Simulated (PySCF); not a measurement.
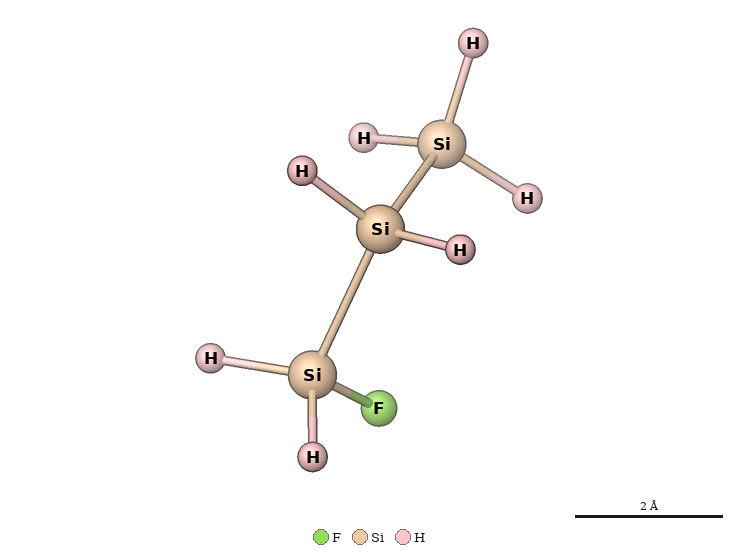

Distant atoms are faded towards the background colour. Computed geometry: PBE0-D3(BJ)/def2-SVP optimisation. No frequency run is at hand to confirm it as a minimum. Masses are those of the most abundant isotopes; constants are for the rigid equilibrium geometry.

What kind of rotor is it, and what are its rotational constants in cm⁻¹?

Answer. An asymmetric top (C1): A = 0.157, B = 0.0582, C = 0.0456 cm⁻¹. Ray's parameter κ is −0.77, nearer the prolate limit.

Cost: the PBE0-D3(BJ)/def2-SVP geometry optimisation behind this (11 atoms in its input) took 41 s on one thread of Arm Neoverse V1, with a peak memory of 0.42 GiB. The host was shared with other jobs, which can slow a run.
